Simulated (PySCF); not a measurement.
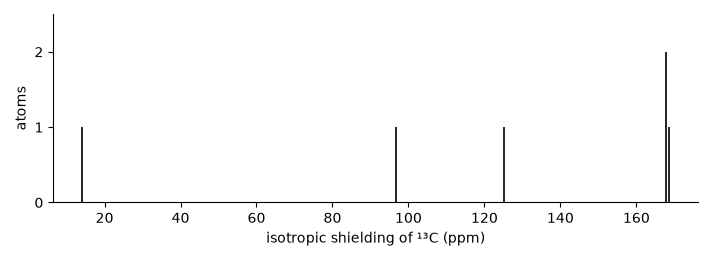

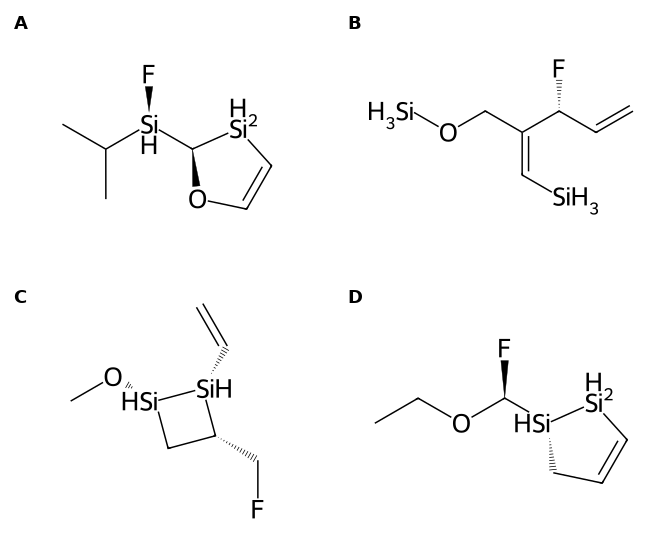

The sticks are computed shieldings of one of the molecules, for one fixed geometry (GFN2-xTB) with near-equal lines merged to their mean. Low shielding means a high chemical shift. Method: GIAO PBE0/pcSseg-1 NMR shielding, non-relativistic, gas phase (PySCF 2.14.0).

**Which molecule gives this pattern?**

A, `CC(C)[Si@@H](F)[C@@H]1OC=C[SiH2]1`. Its 6 C atoms give lines at 14.2, 96.7, 125.1, 167.8 (2 atoms), 168.5 ppm.

The geometry is semi-empirical. Around Si such bond lengths and angles can be off by a tenth of an ångström or more and by several degrees, and values that hang on the shape move with them.

Timing: 4 timed runs behind this (PBE0/pcSseg-1 NMR shielding; inputs of 23 atoms) took 2.1 to 2.4 min of wall time each, on one thread of Arm Neoverse N1. The hosts were shared with other jobs, which can slow a run.
